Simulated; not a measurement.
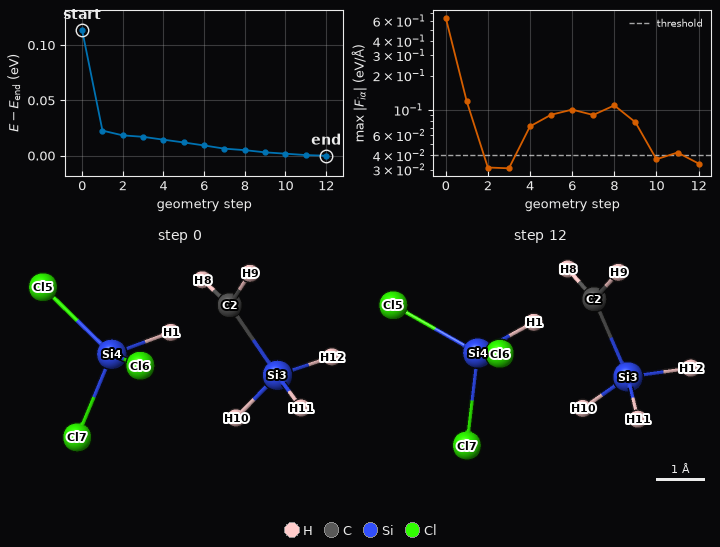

First and last geometry of a constrained relaxation of CH$_{6}$Cl$_{3}$Si$_{2}$ (multiplicity 2), with the history of the run. Style: ball-and-stick. Shown at a tilt.

The reaction that was planned forms H1–Si4 and breaks H1–C2 (atoms numbered from 1 in input order).

Computed with UKS PBE0-D4/def2-SVP. Settings: held fixed: the distance between atoms 1 (H) and 4 (Si), the distance between atoms 1 (H) and 2 (C), counting from 1; force threshold 0.04 eV/Å; at most 150 steps.

Read the history and describe the run.

Answer. It converged. The largest move after the best rigid fit is that of Cl7, 0.65 Å. By element the largest moves are Cl 0.65 Å, H 0.54 Å, Si 0.20 Å, C 0.16 Å. Some distances before and after: Si4–Cl6 2.016 → 2.055 Å, Si4–Cl5 2.017 → 2.053 Å, Si3–H11 1.466 → 1.497 Å, Si3–H10 1.465 → 1.495 Å. Bond angles that change, for instance: H1–Si4–Cl5 109.5° → 111.7°, H1–Si4–Cl7 109.5° → 107.3°. The energy falls by 0.114 eV in 12 geometry steps. The largest force component goes from 0.64 to 0.034 eV/Å. The forces were under the threshold at step 2 (counted from 0), but the run went on from there. The run took of the order of 2.8 core-minutes on a shared host.

Hardware: 4 threads of AMD EPYC 7R13. The machine was shared with other jobs. The program was a development build.
